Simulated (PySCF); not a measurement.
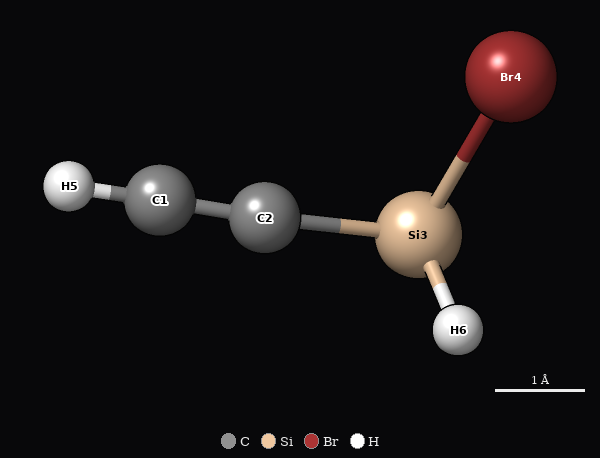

**Figure 1.** The input geometry (ball-and-stick view, seen at a tilt; atoms are numbered from 1 in the order of the input). Bond lengths as drawn: Br–Si 2.47 Å, C–C 1.21 Å, C–H 1.06 Å, C–Si 1.86 Å and H–Si 1.50 Å.

Geometry relaxation, with input and output: C2H2BrSi (charge −1)

System: C2H2BrSi, charge −1.
Method: PBE0-D3(BJ)/def2-SVP geometry optimisation from the GFN2-xTB point and Hessian, gas phase (PySCF 2.14.0).

## Log
```
step      E/eV     max force
  0    -80003.97813   1.6471
  1    -80004.04733   0.2716
  2    -80004.05037   0.3931
  3    -80004.05205   0.0586
  4    -80004.05220   0.0515
  5    -80004.05237   0.0145
```

## Trajectory as extended XYZ (Å, eV, eV/Å), 6 frames, from step=0 to step=5
```
6
Properties=species:S:1:pos:R:3:forces:R:3 step=0 energy=-80003.97813
C     1.7284    0.0911   -0.1668    1.4010   0.1060  -0.4690
C     0.5637   -0.0927    0.0902   -1.5770  -0.2070   0.4280
Si   -1.1056   -0.2041    0.9117   -0.5160   0.6940   0.3570
Br   -2.2996    1.3807   -0.5620    0.1410  -0.1930   0.1900
H     2.7352    0.2269   -0.4614    0.6420   0.1060  -0.1500
H    -1.6191   -1.3999    0.1666   -0.0920  -0.5060  -0.3550
6
Properties=species:S:1:pos:R:3:forces:R:3 step=1 energy=-80004.04733
C     1.7292    0.0658   -0.1942    0.0000   0.0860   0.0760
C     0.5561   -0.0120    0.1488    0.0040  -0.1180  -0.1280
Si   -1.1556   -0.1642    0.9207   -0.2030   0.0230   0.1790
Br   -2.3272    1.3557   -0.5406   -0.0180   0.0350  -0.0250
H     2.7560    0.1716   -0.4743    0.1620  -0.0120  -0.0730
H    -1.5553   -1.4149    0.1180    0.0560  -0.0140  -0.0280
6
Properties=species:S:1:pos:R:3:forces:R:3 step=2 energy=-80004.05037
C     1.7285    0.0823   -0.1801    0.3740  -0.0310  -0.1170
C     0.5549   -0.0398    0.1436   -0.2380   0.0770   0.1100
Si   -1.1666   -0.1590    0.9325   -0.0250  -0.1110  -0.0890
Br   -2.3255    1.3643   -0.5462    0.0060   0.0000   0.0030
H     2.7564    0.1711   -0.4869   -0.1000   0.0100   0.0250
H    -1.5445   -1.4169    0.1155   -0.0160   0.0550   0.0680
6
Properties=species:S:1:pos:R:3:forces:R:3 step=3 energy=-80004.05205
C     1.7337    0.0738   -0.1803   -0.0320   0.0200   0.0030
C     0.5549   -0.0178    0.1471    0.0550  -0.0200  -0.0020
Si   -1.1690   -0.1631    0.9303   -0.0030   0.0160  -0.0400
Br   -2.3360    1.3633   -0.5444    0.0130  -0.0210   0.0200
H     2.7597    0.1626   -0.4875   -0.0310  -0.0060   0.0100
H    -1.5401   -1.4168    0.1133   -0.0030   0.0110   0.0090
6
Properties=species:S:1:pos:R:3:forces:R:3 step=4 energy=-80004.05220
C     1.7319    0.0777   -0.1832    0.0090  -0.0060   0.0130
C     0.5573   -0.0315    0.1502   -0.0420   0.0000  -0.0110
Si   -1.1689   -0.1656    0.9273    0.0110   0.0150   0.0480
Br   -2.3191    1.3623   -0.5463   -0.0110   0.0130  -0.0150
H     2.7557    0.1759   -0.4889    0.0310   0.0030  -0.0130
H    -1.5537   -1.4168    0.1193    0.0010  -0.0250  -0.0220
6
Properties=species:S:1:pos:R:3:forces:R:3 step=5 energy=-80004.05237
C     1.7330    0.0764   -0.1808    0.0120   0.0020  -0.0070
C     0.5560   -0.0262    0.1468   -0.0120  -0.0010   0.0080
Si   -1.1683   -0.1634    0.9283    0.0010  -0.0030   0.0010
Br   -2.3278    1.3623   -0.5448   -0.0020   0.0020  -0.0030
H     2.7579    0.1695   -0.4877    0.0010   0.0000   0.0010
H    -1.5478   -1.4167    0.1166    0.0000   0.0000   0.0000
```

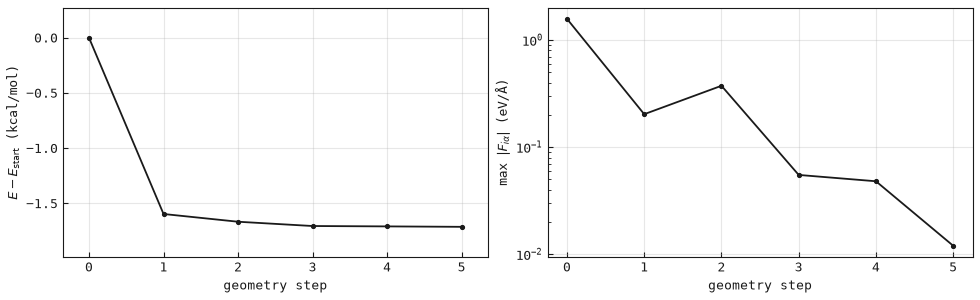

**Figure 2.** Progress of the relaxation, step by step (steps are counted from 0).

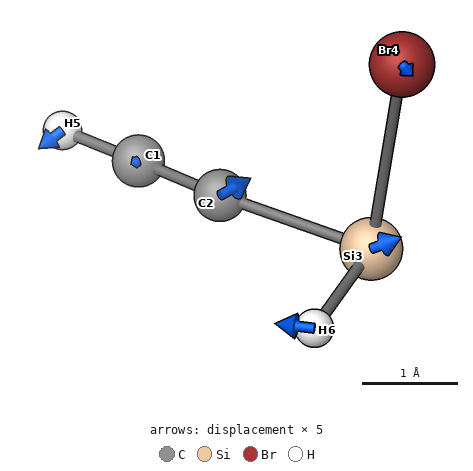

**Figure 3.** The starting structure with the displacements as blue arrows, magnified 5 times (ball-and-stick view, seen at a tilt). The two geometries are laid on each other by the best rigid fit. Over 5 geometry steps the energy falls by 1.71 kcal/mol. The largest force component goes from 1.6 to 0.012 eV/Å. H6 moves most after the best rigid fit: 0.089 Å. By element the largest moves are H 0.089 Å, C 0.088 Å, Si 0.076 Å, Br 0.038 Å. Distances before and after: Si3–Br4 2.472 → 2.417 Å, Si3–H6 1.500 → 1.541 Å, C2–Si3 1.864 → 1.898 Å, C1–C2 1.207 → 1.226 Å. Among the angles that change: C1–C2–Si3 165.3° → 171.2°, C2–Si3–H6 97.8° → 93.8°, C2–C1–H5 175.9° → 178.9°. (Atoms are counted from 1 in the order of the input.)

The run was set up as follows.

## Input
```
{"job": {"xc": "PBE0", "basis": "def2-SVP", "kind": "refine"}, "charge": -1, "multiplicity": 1}
C      1.728404     0.091059    -0.166840
C      0.563721    -0.092657     0.090239
Si    -1.105591    -0.204074     0.911742
Br    -2.299561     1.380701    -0.561969
H      2.735239     0.226886    -0.461363
H     -1.619090    -1.399925     0.166617
```

The first line tells a small driver script what to run in PySCF; the rest is the geometry in Å.

Run as:
```bash
OMP_NUM_THREADS=1 python <driver script> task.json out
```

## Summary

| quantity | value |
| --- | --- |
| outcome | converged |
| total energy | −2940.094720 hartree |
| hardware | 1 CPU thread, shared host |
| wall time | 21 s |
| peak memory | 0.41 GiB |

Hardware: one thread of Arm Neoverse V1. The machine was shared with other jobs.
